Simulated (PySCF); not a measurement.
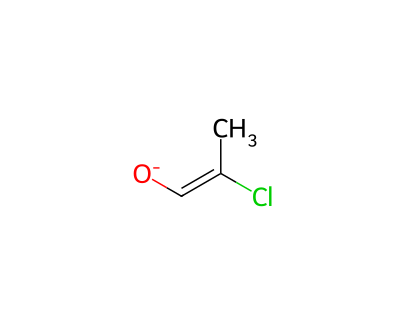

State: charge −1, singlet.

> Give its SMILES.

C/C(Cl)=C\[O-]

> What is the molecular formula?

C3H4ClO, charge -1.

> An optimisation with PBE0-D3(BJ)/def2-SVP gave a structure of which point group?

Cs.

More results for the same structure follow; atom numbers are the same in all pictures, views and colours differ. The geometry was computed by an optimisation with PBE0-D3(BJ)/def2-SVP. No frequency run is at hand to confirm it as a minimum.

### Electronic properties

No frequency run is at hand to confirm it as a minimum. Method: ωB97X-D/def2-SVPD, gas phase (PySCF 2.14.0).

> Give the mean static polarisability at this level.

68.9 bohr³.

> Estimate the HOMO energy (Kohn–Sham orbital).

−1.84 eV.

### Charges

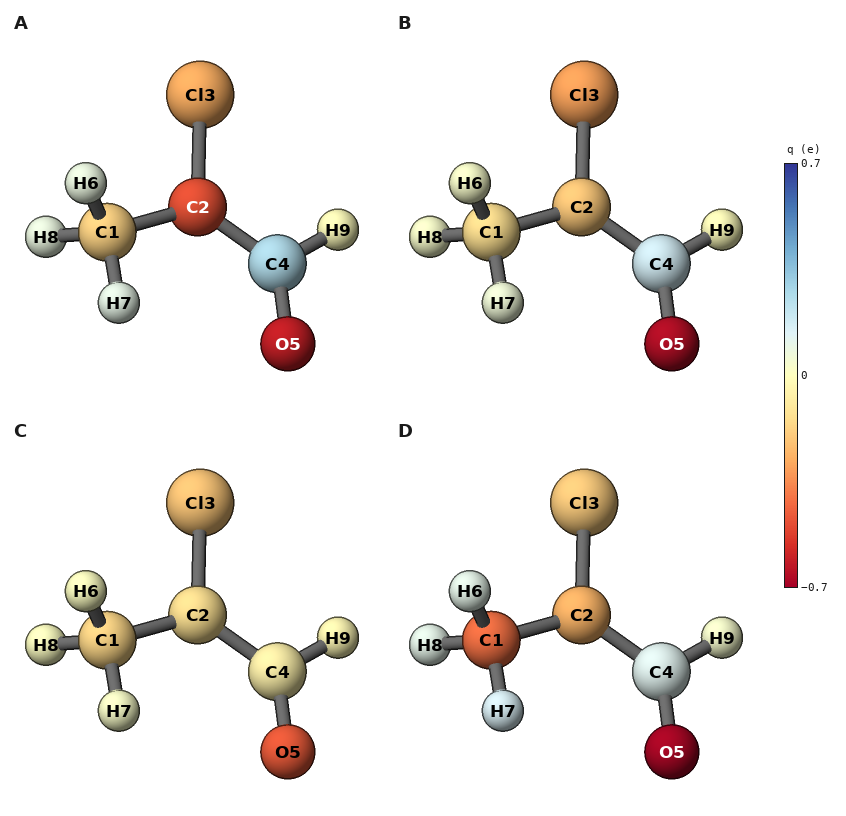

Atomic charges of one calculation by 4 schemes, on one colour scale. No frequency run is at hand to confirm it as a minimum. Level of theory: PBE0/pcSseg-1 in cyclohexane (IEF-PCM) (PySCF 2.14.0).

> The schemes are ESP-fitted, Hirshfeld, IAO, Mulliken. Which panel shows which?

A Mulliken, B ESP-fitted, C Hirshfeld, D IAO.

List the charges (e), one line for each set of equivalent atoms.

```
  atom  Mulliken  ESP-fitted  Hirshfeld    IAO
    C1     −0.17       −0.13      −0.16  −0.41
    C2     −0.48       −0.20      −0.13  −0.25
   Cl3     −0.27       −0.30      −0.21  −0.19
    C4      0.26        0.17      −0.06   0.12
    O5     −0.60       −0.65      −0.46  −0.68
H6, H8      0.09        0.03       0.01   0.11
    H7      0.10        0.06       0.02   0.15
    H9     −0.01       −0.01      −0.03   0.04
```

### Quadrupole coupling

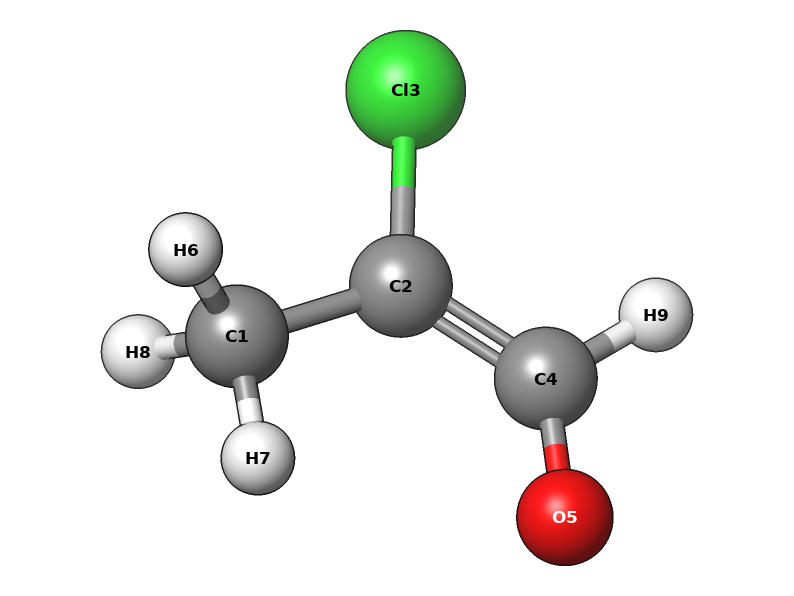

No frequency run is at hand to confirm it as a minimum. Electric field gradients from the ground-state density, PBE0/pcSseg-1 in cyclohexane (IEF-PCM) (PySCF 2.14.0), non-relativistic apart from any core potentials.

Give the largest field-gradient component, the quadrupole coupling constant and the asymmetry for 35Cl at Cl3 (Q = −81.7 mb), 17O at O5 (Q = −25.6 mb).

```json
{"atom": "Cl3", "V_zz (a.u.)": "3.344", "e²qQ/h (MHz)": "−64.2", "η": "0.04"}
{"atom": "O5", "V_zz (a.u.)": "−1.270", "e²qQ/h (MHz)": "7.64", "η": "0.88"}
```

Mulliken values depend strongly on the basis set and can even reverse the polarity of a bond.

Wall times with 9 atoms in the input: PBE0/pcSseg-1 NMR shielding, 15 s; TDDFT wB97X-D/def2-SVPD, 26 s; PBE0-D3(BJ)/def2-SVP geometry optimisation, 37 s. They ran on one thread (processor not recorded). The times give a sense of scale, and aren't a controlled comparison.
